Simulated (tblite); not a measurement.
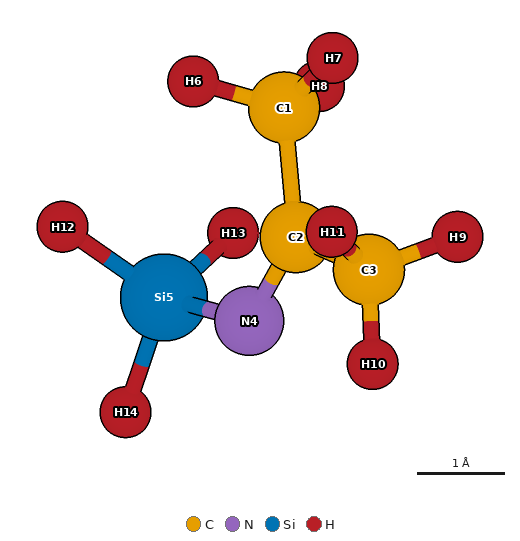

Fig. 1: The input geometry (ball-and-stick view, seen at a tilt; atoms are numbered from 1 in the order of the input). Bond lengths as drawn: C–C 1.50 to 1.52 Å, C–H 1.09 to 1.10 Å, C–N 1.30 Å, H–Si 1.48 to 1.49 Å and N–Si 1.73 Å.

## Geometry relaxation of C3H9NSi

C3H9NSi, computed with GFN2-xTB geometry optimisation, gas phase (tblite 0.8.0).

Input
```
{"job": {"xc": "GFN2-xTB", "basis": "xTB", "kind": "relax"}, "charge": 0, "multiplicity": 1}
C     -0.347200     0.048500     1.329300
C     -0.488700    -0.056500    -0.184300
C     -1.876300    -0.243800    -0.711500
N      0.479600    -0.011900    -1.047700
Si     2.140900     0.177600    -0.596200
H      0.075400     1.016200     1.597100
H     -1.341600    -0.015600     1.794200
H      0.268800    -0.758200     1.721400
H     -2.312400    -1.158600    -0.299700
H     -1.880700    -0.312400    -1.801600
H     -2.501600     0.613200    -0.419300
H      2.279900     1.457200     0.130200
H      2.524200    -0.939100     0.297000
H      2.978900     0.183000    -1.831200
```

The first line tells a small driver script what to run in tblite; the rest is the geometry in Å.

Run on 1 CPU thread, shared host.

Run as:
```bash
OMP_NUM_THREADS=1 python <driver script> task.json out
```

What the program printed
```
step      E/eV     max force
  0    -426.31314    2.328
  1    -426.35616    2.002
  2    -426.39002    0.460
  3    -426.40362    0.391
  4    -426.41491    0.252
  5    -426.41968    0.195
  6    -426.42645    0.227
  7    -426.43167    0.217
  8    -426.43646    0.157
  9    -426.43990    0.162
 10    -426.44348    0.149
 11    -426.44687    0.181
 12    -426.44969    0.151
 13    -426.45148    0.094
 14    -426.45266    0.112
 15    -426.45386    0.121
 16    -426.45528    0.139
 17    -426.45653    0.097
 18    -426.45740    0.086
 19    -426.45809    0.080
 20    -426.45881    0.079
 21    -426.45966    0.085
 22    -426.46076    0.079
 23    -426.46209    0.110
 24    -426.46348    0.107
 25    -426.46467    0.089
 26    -426.46554    0.070
 27    -426.46614    0.056
 28    -426.46658    0.052
 29    -426.46688    0.038
 30    -426.46708    0.035
 31    -426.46722    0.032
 32    -426.46733    0.028
 33    -426.46738    0.021
 34    -426.46741    0.016
 35    -426.46742    0.012
 36    -426.46744    0.013
 37    -426.46745    0.009
 38    -426.46747    0.010
 39    -426.46748    0.009
 40    -426.46749    0.011
 41    -426.46750    0.013
 42    -426.46751    0.010
 43    -426.46752    0.005
 44    -426.46752    0.006
 45    -426.46752    0.005
 46    -426.46753    0.002
 47    -426.43443    0.679
 48    -426.45437    0.476
 49    -426.46429    0.333
 50    -426.46818    0.232
 51    -426.46957    0.120
 52    -426.47001    0.064
 53    -426.47023    0.064
 54    -426.47045    0.035
 55    -426.47055    0.022
 56    -426.47061    0.018
 57    -426.47065    0.021
 58    -426.47070    0.019
 59    -426.47073    0.017
 60    -426.47076    0.019
 61    -426.47080    0.017
 62    -426.47084    0.022
 63    -426.47088    0.016
 64    -426.47092    0.015
 65    -426.47095    0.016
 66    -426.47099    0.017
 67    -426.47104    0.021
 68    -426.47112    0.030
 69    -426.47123    0.036
 70    -426.47137    0.033
 71    -426.47152    0.027
 72    -426.47167    0.032
 73    -426.47182    0.037
 74    -426.47200    0.041
 75    -426.47222    0.042
 76    -426.47242    0.033
 77    -426.47258    0.028
 78    -426.47270    0.030
 79    -426.47281    0.026
 80    -426.47290    0.026
 81    -426.47299    0.027
 82    -426.47311    0.033
 83    -426.47329    0.041
 84    -426.47357    0.054
 85    -426.47397    0.057
 86    -426.47454    0.077
 87    -426.47535    0.114
 88    -426.47650    0.128
 89    -426.46922    0.366
 90    -426.47852    0.108
 91    -426.47947    0.100
 92    -426.48013    0.237
 93    -426.48253    0.085
 94    -426.48345    0.090
 95    -426.48001    0.363
 96    -426.48693    0.079
 97    -426.48850    0.068
 98    -426.48937    0.197
 99    -426.49166    0.065
100    -426.49231    0.069
101    -426.49353    0.090
102    -426.49434    0.086
103    -426.49666    0.070
104    -426.49791    0.058
105    -426.49852    0.066
106    -426.49873    0.072
107    -426.49925    0.060
108    -426.49966    0.048
109    -426.50005    0.042
110    -426.50045    0.037
111    -426.50089    0.044
112    -426.50119    0.037
113    -426.50141    0.026
114    -426.50151    0.025
115    -426.50161    0.022
116    -426.50168    0.022
117    -426.50173    0.021
118    -426.50178    0.027
119    -426.50185    0.026
120    -426.50195    0.027
121    -426.50207    0.036
122    -426.50218    0.033
123    -426.50230    0.031
124    -426.50242    0.027
125    -426.50252    0.021
126    -426.50258    0.016
127    -426.50264    0.018
128    -426.50272    0.024
129    -426.50281    0.025
130    -426.50289    0.025
131    -426.50296    0.021
132    -426.50301    0.021
133    -426.50310    0.024
134    -426.50324    0.039
135    -426.50341    0.042
136    -426.50354    0.028
137    -426.50360    0.022
138    -426.50364    0.025
139    -426.50370    0.028
140    -426.50381    0.027
141    -426.50391    0.023
142    -426.50401    0.030
143    -426.50413    0.035
144    -426.50432    0.040
145    -426.50459    0.044
146    -426.50487    0.034
147    -426.50509    0.035
148    -426.50527    0.040
149    -426.50548    0.044
150    -426.50577    0.040
151    -426.50608    0.043
152    -426.50500    0.207
153    -426.50647    0.038
154    -426.50665    0.034
155    -426.50721    0.072
156    -426.50742    0.035
157    -426.50761    0.031
158    -426.50802    0.034
159    -426.50828    0.040
160    -426.50857    0.038
161    -426.50874    0.037
162    -426.50882    0.025
163    -426.50889    0.022
164    -426.50897    0.021
165    -426.50904    0.021
166    -426.50909    0.017
167    -426.50913    0.013
168    -426.50916    0.011
169    -426.50918    0.009
170    -426.50920    0.009
171    -426.50921    0.009
172    -426.50922    0.008
173    -426.50924    0.009
174    -426.50926    0.010
175    -426.50928    0.012
176    -426.50931    0.016
177    -426.50934    0.017
178    -426.50937    0.012
179    -426.50939    0.011
180    -426.50941    0.011
181    -426.50943    0.015
182    -426.50946    0.017
183    -426.50949    0.015
184    -426.50955    0.019
185    -426.50959    0.018
186    -426.50963    0.016
187    -426.50967    0.017
188    -426.50971    0.017
189    -426.50975    0.020
190    -426.50980    0.015
191    -426.50984    0.013
192    -426.50988    0.015
193    -426.50990    0.013
194    -426.50994    0.015
195    -426.50998    0.014
196    -426.51003    0.016
197    -426.51007    0.015
198    -426.51010    0.016
199    -426.51012    0.014
200    -426.51016    0.015
201    -426.51019    0.017
202    -426.51023    0.020
203    -426.51027    0.018
204    -426.51031    0.015
205    -426.51034    0.015
206    -426.51037    0.013
207    -426.51040    0.014
208    -426.51046    0.019
209    -426.51050    0.020
210    -426.51054    0.021
211    -426.51058    0.018
212    -426.51061    0.014
213    -426.51063    0.011
214    -426.51063    0.024
215    -426.51065    0.011
216    -426.51067    0.006
217    -426.51069    0.009
218    -426.51069    0.006
219    -426.51070    0.007
220    -426.51070    0.006
221    -426.51071    0.006
222    -426.51071    0.004
223    -426.51071    0.004
224    -426.51072    0.004
225    -426.51072    0.002
```

Trajectory as extended XYZ (Å, eV, eV/Å), 8 of the 12 frames kept, from step=0 to step=225
```
14
Properties=species:S:1:pos:R:3:forces:R:3 step=0 energy=-426.31314
C    -0.3472    0.0485    1.3293   -0.7910   0.0250  -0.4910
C    -0.4887   -0.0565   -0.1843    1.4570  -0.0410  -1.2310
C    -1.8763   -0.2438   -0.7115   -0.2230   0.1820  -0.0230
N     0.4796   -0.0119   -1.0477   -1.3470  -0.0290   1.8980
Si    2.1409    0.1776   -0.5962    0.3170   0.0230  -0.2620
H     0.0754    1.0162    1.5971    0.1920  -0.1650  -0.0740
H    -1.3416   -0.0156    1.7942    0.2860  -0.0350  -0.1190
H     0.2688   -0.7582    1.7214    0.1110   0.1580  -0.1230
H    -2.3124   -1.1586   -0.2997    0.0240   0.1870   0.0090
H    -1.8807   -0.3124   -1.8016    0.1210   0.0040   0.1940
H    -2.5016    0.6132   -0.4193    0.1400  -0.3140   0.0040
H     2.2799    1.4572    0.1302    0.1110  -0.1630  -0.0740
H     2.5242   -0.9391    0.2970    0.0540   0.1960  -0.1360
H     2.9789    0.1830   -1.8312   -0.4530  -0.0290   0.4270
14
Properties=species:S:1:pos:R:3:forces:R:3 step=40 energy=-426.46749
C    -0.4487    0.0458    1.3654   -0.0010   0.0000  -0.0030
C    -0.4992   -0.0605   -0.1345   -0.0090   0.0000  -0.0020
C    -1.8607   -0.2405   -0.7346   -0.0040  -0.0010  -0.0020
N     0.5050   -0.0080   -0.8875    0.0030  -0.0010  -0.0110
Si    2.1877    0.1846   -0.5964    0.0030  -0.0010  -0.0090
H     0.0072    0.9955    1.6403   -0.0010   0.0030   0.0020
H    -1.4352   -0.0272    1.8143   -0.0040  -0.0010   0.0010
H     0.1896   -0.7440    1.7578   -0.0010  -0.0030   0.0020
H    -2.3175   -1.1496   -0.3459    0.0010   0.0010   0.0060
H    -1.7915   -0.3045   -1.8165    0.0040   0.0010   0.0000
H    -2.4984    0.5989   -0.4607    0.0030   0.0000   0.0060
H     2.4764    1.4558    0.0773    0.0040   0.0010   0.0020
H     2.7193   -0.9007    0.2359    0.0040   0.0010   0.0010
H     2.7653    0.1539   -1.9371   -0.0010   0.0000   0.0080
14
Properties=species:S:1:pos:R:3:forces:R:3 step=61 energy=-426.47080
C    -0.4531    0.0810    1.3584    0.0000   0.0020   0.0130
C    -0.4993   -0.0562   -0.1392    0.0040   0.0050   0.0120
C    -1.8585   -0.2674   -0.7335    0.0070  -0.0010  -0.0050
N     0.5067   -0.0114   -0.8904   -0.0080   0.0000   0.0080
Si    2.1881    0.1830   -0.5952    0.0070  -0.0020  -0.0150
H     0.0778    0.9931    1.6242    0.0000   0.0020  -0.0040
H    -1.4459    0.0946    1.7994   -0.0030   0.0010  -0.0050
H     0.1129   -0.7538    1.7694   -0.0050   0.0000   0.0050
H    -2.3113   -1.1627   -0.3091    0.0010   0.0110  -0.0020
H    -1.7856   -0.3725   -1.8117   -0.0080  -0.0030  -0.0080
H    -2.4994    0.5804   -0.4935    0.0030  -0.0130  -0.0020
H     2.5129    1.2863    0.3190    0.0030   0.0000   0.0060
H     2.7193   -1.0546   -0.0177    0.0050  -0.0060  -0.0040
H     2.7359    0.4425   -1.9232   -0.0060   0.0060   0.0020
14
Properties=species:S:1:pos:R:3:forces:R:3 step=102 energy=-426.49434
C    -0.5141    0.2557    1.3756    0.0180  -0.0080  -0.0020
C    -0.5004   -0.0623   -0.0952    0.0040   0.0220  -0.0050
C    -1.8194   -0.4007   -0.7217    0.0010  -0.0090   0.0010
N     0.5304   -0.0726   -0.8091   -0.0050  -0.0090   0.0030
Si    2.2111    0.1589   -0.6019    0.0290  -0.0190  -0.0370
H     0.1766    1.0738    1.5668   -0.0480   0.0040   0.0710
H    -1.5096    0.5070    1.7343    0.0360   0.0220  -0.0500
H    -0.1561   -0.6139    1.9272   -0.0120   0.0070  -0.0230
H    -2.2729   -1.2422   -0.2009    0.0000  -0.0140   0.0000
H    -1.6641   -0.6526   -1.7667   -0.0660  -0.0250  -0.0050
H    -2.5040    0.4436   -0.6510    0.0380   0.0130   0.0180
H     2.7057    0.7610    0.6486   -0.0120  -0.0150  -0.0120
H     2.7516   -1.1966   -0.7219    0.0170   0.0420   0.0040
H     2.5659    1.0233   -1.7273   -0.0010  -0.0130   0.0370
14
Properties=species:S:1:pos:R:3:forces:R:3 step=122 energy=-426.50218
C    -0.5276    0.3010    1.3596    0.0010   0.0000  -0.0010
C    -0.4877   -0.0721   -0.0981   -0.0060   0.0180  -0.0130
C    -1.8105   -0.4377   -0.7034   -0.0070  -0.0060   0.0010
N     0.5456   -0.1112   -0.8059    0.0060  -0.0190  -0.0040
Si    2.2243    0.1451   -0.6093    0.0130   0.0020   0.0020
H     0.2028    1.0775    1.5710    0.0050  -0.0070  -0.0020
H    -1.5190    0.6345    1.6551    0.0080   0.0070   0.0050
H    -0.2654   -0.5749    1.9522   -0.0050  -0.0100   0.0030
H    -2.2624   -1.2479   -0.1337   -0.0150  -0.0040   0.0050
H    -1.6802   -0.7475   -1.7361   -0.0010   0.0040   0.0030
H    -2.4841    0.4172   -0.6643    0.0040  -0.0030  -0.0060
H     2.7276    0.5749    0.7063    0.0060  -0.0130  -0.0010
H     2.8030   -1.1564   -0.9439   -0.0050   0.0270   0.0180
H     2.5343    1.1800   -1.5928   -0.0030   0.0020  -0.0100
14
Properties=species:S:1:pos:R:3:forces:R:3 step=163 energy=-426.50889
C    -0.5285    0.2693    1.3757   -0.0040   0.0040  -0.0100
C    -0.4767   -0.1003   -0.0811   -0.0040   0.0120  -0.0020
C    -1.7996   -0.4730   -0.6878    0.0090  -0.0010  -0.0030
N     0.5537   -0.1212   -0.7933   -0.0020   0.0010   0.0040
Si    2.2249    0.2016   -0.6336   -0.0090   0.0100  -0.0010
H     0.3777    0.7874    1.6764   -0.0070  -0.0100  -0.0140
H    -1.3956    0.8947    1.5766    0.0010   0.0020   0.0170
H    -0.6221   -0.6403    1.9684   -0.0090   0.0020  -0.0020
H    -2.3327   -1.1708   -0.0450    0.0100   0.0020  -0.0010
H    -1.6486   -0.9141   -1.6683   -0.0070  -0.0050  -0.0060
H    -2.4137    0.4206   -0.7972    0.0130  -0.0040   0.0170
H     2.7548    0.6201    0.6748    0.0020   0.0040   0.0110
H     2.8480   -1.0647   -1.0092    0.0080  -0.0090  -0.0060
H     2.4590    1.2732   -1.5996    0.0000  -0.0080  -0.0030
14
Properties=species:S:1:pos:R:3:forces:R:3 step=184 energy=-426.50955
C    -0.5275    0.2577    1.3737    0.0030   0.0030   0.0180
C    -0.4761   -0.1001   -0.0858    0.0050   0.0020   0.0060
C    -1.8008   -0.4695   -0.6886    0.0010  -0.0010   0.0020
N     0.5538   -0.1144   -0.7990   -0.0010   0.0020   0.0040
Si    2.2246    0.2091   -0.6341    0.0020   0.0020   0.0040
H     0.3918    0.7462    1.6828   -0.0020  -0.0030  -0.0010
H    -1.3766    0.9069    1.5782    0.0070  -0.0030  -0.0040
H    -0.6524   -0.6535    1.9591   -0.0010   0.0110  -0.0150
H    -2.3212   -1.1812   -0.0509   -0.0050  -0.0020  -0.0080
H    -1.6616   -0.8929   -1.6787    0.0050   0.0050   0.0000
H    -2.4189    0.4240   -0.7709   -0.0060  -0.0080   0.0000
H     2.7424    0.6740    0.6645   -0.0020  -0.0040   0.0000
H     2.8526   -1.0696   -0.9591   -0.0010   0.0020  -0.0020
H     2.4704    1.2458   -1.6344   -0.0040  -0.0050  -0.0040
14
Properties=species:S:1:pos:R:3:forces:R:3 step=225 energy=-426.51072
C    -0.5342    0.2820    1.3731    0.0000   0.0000   0.0000
C    -0.4743   -0.1037   -0.0787    0.0000   0.0000   0.0000
C    -1.7920   -0.4988   -0.6817   -0.0010   0.0010   0.0000
N     0.5566   -0.1197   -0.7900    0.0000   0.0020   0.0000
Si    2.2262    0.2139   -0.6382    0.0010  -0.0010  -0.0010
H     0.4387    0.6121    1.7240    0.0000   0.0000   0.0000
H    -1.2611    1.0795    1.5167    0.0000   0.0010   0.0000
H    -0.8562   -0.5738    1.9647    0.0000   0.0000   0.0010
H    -2.2315   -1.3188   -0.1165    0.0010  -0.0010  -0.0020
H    -1.6544   -0.8029   -1.7150   -0.0010  -0.0010   0.0020
H    -2.4831    0.3418   -0.6436    0.0010   0.0010  -0.0010
H     2.7549    0.6710    0.6586    0.0000  -0.0010   0.0000
H     2.8569   -1.0584   -0.9823    0.0010   0.0000   0.0010
H     2.4541    1.2584   -1.6344   -0.0010   0.0000   0.0000
```

Key numbers

| quantity | value |
| --- | --- |
| outcome | converged |
| total energy | −426.5107 eV |
| wall time | 0.68 s |
| peak memory | 0.18 GiB |

Hardware used: one thread of Intel Xeon Platinum 8581C. The machine was shared with other jobs.
